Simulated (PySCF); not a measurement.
# C6H8F2O: runs on many settings, part 2 of 2

PySCF 2.14.0. Atoms count from 0. The steps go on from the part before.

**6. Indirect couplings: B97-2/LANL2DZ**

What the job is given:

```
{"job": {"kind": "j", "xc": "B97-2", "basis": "LANL2DZ", "scf": {"max_cycle": 64}}, "charge": 0, "multiplicity": 1}
C     -1.865731     1.270512     0.199168
C     -1.852132     0.027227    -0.266740
C     -0.666106    -0.755538    -0.582478
C     -0.762195    -2.014911    -1.006383
C      0.683924    -0.113496    -0.414020
O      0.940289     0.032860     1.001112
C      2.060020     0.670540     1.312060
F      3.172789     0.094545     0.778588
F      2.090368     1.949754     0.837749
H     -2.792541     1.775476     0.411429
H     -0.968464     1.829514     0.399906
H     -2.787751    -0.489924    -0.436218
H     -1.717841    -2.492805    -1.136944
H      0.105679    -2.609039    -1.234559
H      1.466690    -0.741772    -0.851034
H      0.706556     0.873333    -0.890202
H      2.179450     0.705754     2.405344
```

Method: B97-2/LANL2DZ indirect spin-spin coupling, non-relativistic, gas phase.

What it wrote:

```text
final grid: 144640 points
cycle   1  E = -507.9324365423  dE =  1.484e+00  |g| = 8.825e-01  |ddm| = 4.411e+00
cycle   2  E = -507.8003465515  dE =  1.321e-01  |g| = 1.254e+00  |ddm| = 1.794e+00
cycle   3  E = -508.1041816468  dE = -3.038e-01  |g| = 4.826e-02  |ddm| = 9.898e-01
cycle   4  E = -508.1047405490  dE = -5.589e-04  |g| = 2.324e-02  |ddm| = 8.780e-02
cycle   5  E = -508.1048731553  dE = -1.326e-04  |g| = 7.813e-03  |ddm| = 2.967e-02
cycle   6  E = -508.1048884217  dE = -1.527e-05  |g| = 1.186e-03  |ddm| = 9.166e-03
cycle   7  E = -508.1048887632  dE = -3.415e-07  |g| = 4.943e-04  |ddm| = 1.827e-03
cycle   8  E = -508.1048888229  dE = -5.974e-08  |g| = 1.012e-04  |ddm| = 5.643e-04
cycle   9  E = -508.1048888255  dE = -2.596e-09  |g| = 2.439e-05  |ddm| = 1.317e-04
cycle  10  E = -508.1048888257  dE = -1.371e-10  |g| = 6.990e-06  |ddm| = 3.234e-05
converged SCF energy = -508.1048888257

Indirect spin-spin couplings (Hz)
  i      j    bonds     total        FC       PSO       DSO        SD
  0 C    7 F    6      0.193     0.295     0.079    -0.179    -0.003
  0 C    8 F    6      0.361     0.260    -0.011     0.064     0.048
  0 C    9 H    1    166.381   165.644     0.014     0.723         -
  0 C   10 H    1    167.133   166.400    -0.118     0.851         -
  0 C   11 H    2     -3.233    -1.314    -1.461    -0.458         -
  0 C   12 H    4     -2.458    -2.432     0.251    -0.277         -
  0 C   13 H    4     -1.227    -1.071     0.204    -0.360         -
  0 C   14 H    4     -0.278    -0.034     0.081    -0.325         -
  0 C   15 H    4     -0.197    -0.307    -0.163     0.272         -
  0 C   16 H    6     -0.186    -0.109     0.018    -0.095         -
  1 C    9 H    2     -2.995    -0.958    -1.594    -0.444         -
  1 C   10 H    2     -5.243    -3.297    -1.562    -0.385         -
  1 C   11 H    1    168.141   167.132    -0.019     1.029         -
  1 C   12 H    3      9.503     9.554    -0.137     0.086         -
  1 C   13 H    3     12.013    12.397     0.061    -0.445         -
  1 C   14 H    3      5.040     5.300     0.104    -0.363         -
  1 C   15 H    3      2.732     2.740    -0.136     0.128         -
  2 C    7 F    4     -0.260    -0.039    -0.039    -0.141    -0.041
  2 C    8 F    4     -0.196     0.032    -0.060    -0.124    -0.043
  2 C    9 H    3     12.493    12.866     0.027    -0.401         -
  2 C   10 H    3      8.584     8.622    -0.134     0.096         -
  2 C   11 H    2      2.630     3.234    -0.513    -0.091         -
  2 C   12 H    2     -4.039    -2.030    -1.664    -0.345         -
  2 C   13 H    2     -4.817    -2.808    -1.671    -0.338         -
  2 C   14 H    2     -3.224    -3.023    -0.281     0.080         -
  2 C   15 H    2     -5.997    -6.039    -0.089     0.130         -
  2 C   16 H    4     -0.752    -0.572     0.087    -0.267         -
  3 C    7 F    5     -0.219    -0.043    -0.057    -0.098    -0.022
  3 C    8 F    5      0.229     0.339     0.076    -0.208     0.022
  3 C    9 H    4     -2.395    -2.282     0.215    -0.328         -
  3 C   10 H    4     -2.920    -2.845     0.233    -0.308         -
  3 C   11 H    3      5.665     5.849    -0.234     0.050         -
  3 C   12 H    1    166.894   166.224    -0.094     0.764         -
  3 C   13 H    1    168.904   168.176    -0.045     0.773         -
  3 C   14 H    3      5.398     5.473    -0.229     0.154         -
  3 C   15 H    3      6.198     6.472     0.069    -0.343         -
  3 C   16 H    5      0.241     0.398     0.080    -0.237         -
  4 C    7 F    3      7.334     7.905    -0.818     0.132     0.116
  4 C    8 F    3      7.607     8.415    -0.937     0.118     0.011
  4 C    9 H    4     -0.668    -0.466     0.065    -0.267         -
  4 C   11 H    3      4.631     4.872     0.125    -0.366         -
  4 C   12 H    3     11.311    11.619     0.090    -0.398         -
  4 C   13 H    3      7.910     7.817    -0.064     0.157         -
  4 C   14 H    1    159.994   158.837    -0.124     1.281         -
  4 C   15 H    1    159.071   157.913    -0.151     1.310         -
  4 C   16 H    3      5.905     6.358     0.100    -0.553         -
  5 O    7 F    2     -7.796    -7.657     4.549    -0.024    -4.664
  5 O    8 F    2     -8.393    -7.986     4.403    -0.031    -4.778
  5 O    9 H    5     -0.481    -0.527    -0.031     0.077         -
  5 O   10 H    5     -1.066    -0.911     0.110    -0.265         -
  5 O   11 H    4      0.390     0.361    -0.080     0.110         -
  5 O   12 H    4      0.831     0.810    -0.093     0.114         -
  5 O   13 H    4      1.364     1.399    -0.034    -0.001         -
  5 O   14 H    2     -2.428    -1.798    -0.579    -0.052         -
  5 O   15 H    2     -1.809    -1.142    -0.611    -0.056         -
  5 O   16 H    2    -22.916   -23.225     0.321    -0.011         -
  6 C    7 F    1   -318.426  -309.764   -20.461     1.464    10.334
  6 C    8 F    1   -317.043  -309.397   -19.627     1.468    10.513
  6 C   10 H    6      0.163     0.024    -0.063     0.202         -
  6 C   14 H    3      0.732     0.850    -0.218     0.100         -
  6 C   15 H    3      1.613     1.700    -0.264     0.177         -
  6 C   16 H    1    214.302   212.666    -0.103     1.740         -
  7 F    8 F    2    178.868   110.934     0.193     0.174    67.567
  7 F    9 H    7     -0.467     0.002     0.399    -0.882     0.014
  7 F   11 H    6     -0.440     0.122     0.360    -0.920    -0.002
  7 F   12 H    6     -0.478     0.089     0.195    -0.740    -0.022
  7 F   14 H    4      2.608     2.300    -0.936     1.506    -0.262
  7 F   15 H    4      0.715     0.775     0.464    -0.109    -0.414
  7 F   16 H    2     76.349    79.481     0.874    -0.402    -3.604
  8 F   10 H    7      1.424     0.511    -0.613     1.451     0.074
  8 F   11 H    6     -0.503     0.092     0.264    -0.834    -0.024
  8 F   12 H    6     -0.441     0.094     0.299    -0.864     0.029
  8 F   13 H    6     -0.489    -0.064     0.307    -0.669    -0.064
  8 F   14 H    4      0.864     1.047     0.707    -0.485    -0.406
  8 F   15 H    4      2.574     2.065    -0.864     1.687    -0.315
  8 F   16 H    2     77.123    80.238     0.877    -0.374    -3.619
  9 H   10 H    2     -5.595    -3.638     1.035    -2.992         -
  9 H   11 H    3     10.982    11.752    -0.304    -0.466         -
  9 H   12 H    5      0.703     1.272     0.258    -0.828         -
  9 H   13 H    5      0.867     1.795     0.399    -1.328         -
  9 H   14 H    5     -1.035    -0.012     0.471    -1.494         -
  9 H   15 H    5     -0.194     0.367     0.193    -0.753         -
  9 H   16 H    7     -0.392     0.040     0.190    -0.621         -
 10 H   11 H    3     14.907    17.557     0.347    -2.997         -
 10 H   12 H    5      0.353     1.200     0.367    -1.213         -
 10 H   13 H    5      0.435     1.191     0.357    -1.113         -
 10 H   14 H    5     -0.557     0.091     0.358    -1.006         -
 10 H   15 H    5      2.096     0.207    -0.962     2.852         -
 11 H   12 H    4      0.375    -0.649    -0.652     1.677         -
 11 H   13 H    4     -1.859    -0.652     0.397    -1.604         -
 11 H   14 H    4     -0.222     0.806     0.562    -1.590         -
 11 H   15 H    4     -1.471    -0.547     0.427    -1.351         -
 11 H   16 H    6     -0.680    -0.037     0.294    -0.937         -
 12 H   13 H    2     -5.286    -3.193     1.072    -3.165         -
 12 H   14 H    4     -0.940     0.104     0.371    -1.415         -
 12 H   15 H    4     -1.207    -0.125     0.465    -1.546         -
 12 H   16 H    6     -0.772    -0.128     0.279    -0.923         -
 13 H   14 H    4      1.039    -0.300    -0.794     2.133         -
 13 H   15 H    4     -1.792    -1.061     0.330    -1.061         -
 13 H   16 H    6     -0.699    -0.160     0.223    -0.763         -
 14 H   15 H    2    -11.334   -10.709     0.532    -1.157         -
 14 H   16 H    4     -2.364    -0.951     0.513    -1.926         -
 15 H   16 H    4     -2.507    -1.054     0.546    -1.998         -
```

It took 28 s on 1 thread of Intel Xeon at 2.70GHz, shared host; peak memory 0.71 GiB.

The cap on cycles was not reached: the SCF converged in 10 cycles.

The basis is not made for couplings: without tight functions at the nuclei these values are rough.

A choice of the couplings up to four bonds, sorted by the number of bonds, with means over like pairs; isotopes 13C, 19F, 1H, 17O:

| pair | bonds | J (Hz) | Fermi contact (Hz) | dihedral (°) |
| --- | --- | --- | --- | --- |
| C6–F7 | 1 | -317.7 | -309.6 | – |
| C6–H16 | 1 | 214.3 | 212.7 | – |
| C3–H13 | 1 | 168.9 | 168.2 | – |
| C1–H11 | 1 | 168.1 | 167.1 | – |
| C0–H10 | 1 | 167.1 | 166.4 | – |
| C3–H12 | 1 | 166.9 | 166.2 | – |
| C0–H9 | 1 | 166.4 | 165.6 | – |
| C4–H14 | 1 | 159.5 | 158.4 | – |
| F7–F8 | 2 | 178.9 | 110.9 | – |
| F7–H16 | 2 | 76.7 | 79.9 | – |
| O5–H16 | 2 | -22.9 | -23.2 | – |
| H14–H15 | 2 | -11.3 | -10.7 | – |
| O5–F7 | 2 | -8.1 | -7.8 | – |
| H9–H10 | 2 | -5.6 | -3.6 | – |
| H12–H13 | 2 | -5.3 | -3.2 | – |
| C1–H10 | 2 | -5.2 | -3.3 | – |
| C2–H13 | 2 | -4.8 | -2.8 | – |
| H10–H11 | 3 | 14.9 | 17.6 | 179 |
| C2–H9 | 3 | 12.5 | 12.9 | -180 |
| C1–H13 | 3 | 12.0 | 12.4 | -179 |
| C4–H12 | 3 | 11.3 | 11.6 | -180 |
| H9–H11 | 3 | 11.0 | 11.8 | 0 |
| C1–H12 | 3 | 9.5 | 9.6 | 0 |
| C2–H10 | 3 | 8.6 | 8.6 | -1 |
| C4–H13 | 3 | 7.9 | 7.8 | 0 |
| C4–F7 | 3 | 7.5 | 8.2 | -57 |
| C3–H10 | 4 | -2.9 | -2.8 | – |
| F7–H14 | 4 | 2.6 | 2.2 | – |
| C0–H12 | 4 | -2.5 | -2.4 | – |
| H14–H16 | 4 | -2.4 | -1.0 | – |
| C3–H9 | 4 | -2.4 | -2.3 | – |
| H11–H13 | 4 | -1.9 | -0.7 | – |
| O5–H13 | 4 | 1.4 | 1.4 | – |
| C0–H13 | 4 | -1.2 | -1.1 | – |
| H12–H14 | 4 | -1.1 | 0.0 | – |

The spin-dipole term was solved for some atoms only; pairs without it lack that part.

The response was solved for the nuclei of F, H alone, so couplings that need other nuclei can be missing.

Quadrupole couplings from the field gradients of the same density:

| atom | isotope | eQq/h (MHz) | η |
| --- | --- | --- | --- |
| O5 | 17O | -11.8 | 0.86 |

Shifts (PBE0/pcSseg-1, unscaled) and these couplings together give the proton spectrum at 400 MHz below.

¹H NMR δ 6.69 (ddd, J = 14.9, 11.0, 1.9 Hz, 1H), 6.52 (tt, J = 76.7, 2.4 Hz, 1H), 5.85 (dd, J = 14.9, 5.6 Hz, 1H), 5.71 (dd, J = 5.3, 1.9 Hz, 1H), 5.67 (dd, J = 11.0, 5.6 Hz, 1H), 5.59 (dt, J = 5.3, 1.1 Hz, 1H), 4.76 (ddd, J = 2.6, 2.4, 1.1 Hz, 2H). The letters are first-order; like nuclei with unlike couplings give more lines.

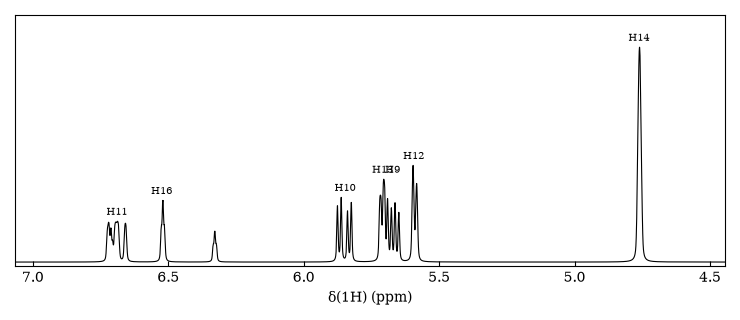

Simulated proton spectrum at 400 MHz, by exact diagonalisation of each spin system; lines 1.2 Hz wide, exchangeable protons uncoupled.

**7. Comparing the runs: NMR shifts**

Shifts (ppm) of some atoms, chosen among heavy atoms and hydrogens apart, means over like atoms, with basis size and wall time:

| run | C3 | C0 | C4 | H16 | H14 | O5 | F7 | functions | time |
| --- | --- | --- | --- | --- | --- | --- | --- | --- | --- |
| PBE0/pcSseg-1 | 130.2 | 124.6 | 65.0 | 6.52 | 4.76 | 114.5 | -106.4 | 193 | 49 s |
| wB97X/pcSseg-1 | 131.2 | 125.5 | 64.7 | 6.44 | 4.72 | 107.7 | -92.9 | 193 | 58 s |

**8. Summary of results**

This closing draws on all 2 parts.

| quantity | value |
| --- | --- |
| ¹³C shifts against TMS (PBE0/pcSseg-1) | 149.0, 144.1, 130.2, 124.6, 123.0, 65.0 ppm |
| ¹H shifts against TMS (PBE0/pcSseg-1, means over atoms taken as alike) | 6.69, 6.52, 5.85, 5.71, 5.67, 5.59, 4.76 ppm |
| ¹⁷O shifts against H2O (PBE0/pcSseg-1) | 114.5 ppm |
| ¹⁹F shifts against CFCl3 (PBE0/pcSseg-1, means over atoms taken as alike) | -106.4 ppm |
| lowest singlet (PBE0/def2-SVPD) | 5.80 eV (214 nm), f = 0.523 |
| lowest triplet | 3.21 eV |
| largest coupling of the table (B97-2/LANL2DZ) | ¹J(C,F) C6–F7, -317.7 Hz |
| range of the shift of F7 | -106.4 to -92.9 ppm |
| property runs in this session | 5, of which 1 failed and 0 gave unsound results |

In words: Single values in the summary come from the first run of each kind that ended normally (PBE0/pcSseg-1; PBE0/def2-SVPD; B97-2/LANL2DZ), which need not be the best level. The most deshielded hydrogen is H11 (hydrogen on an alkene CH), at 6.69 ppm: olefinic region. At PBE0/pcSseg-1: The widest tensor belongs to C2: span 236 ppm, with a paramagnetic part of -222 ppm. The lowest singlet, at 5.80 eV, is HOMO→LUMO 0.95 and is bright. The lowest triplet lies 2.60 eV below the lowest singlet (triplets in Tamm-Dancoff, singlets in full TDDFT). Of the pairs tabulated at B97-2/LANL2DZ, C6–F7 (mean over like pairs) couples most strongly (-317.7 Hz; Fermi contact -309.6 Hz). Couplings across rotatable bonds belong to this one conformer; where others are populated, the observed values are averages. Density functionals describe couplings to fluorine poorly, F–F couplings above all, so those rows are rough. Across the 2 runs the shift of F7 (with its like atoms) moves most, between -106.4 (PBE0/pcSseg-1) and -92.9 ppm (wB97X/pcSseg-1). Couplings from bases without tight functions are rough.
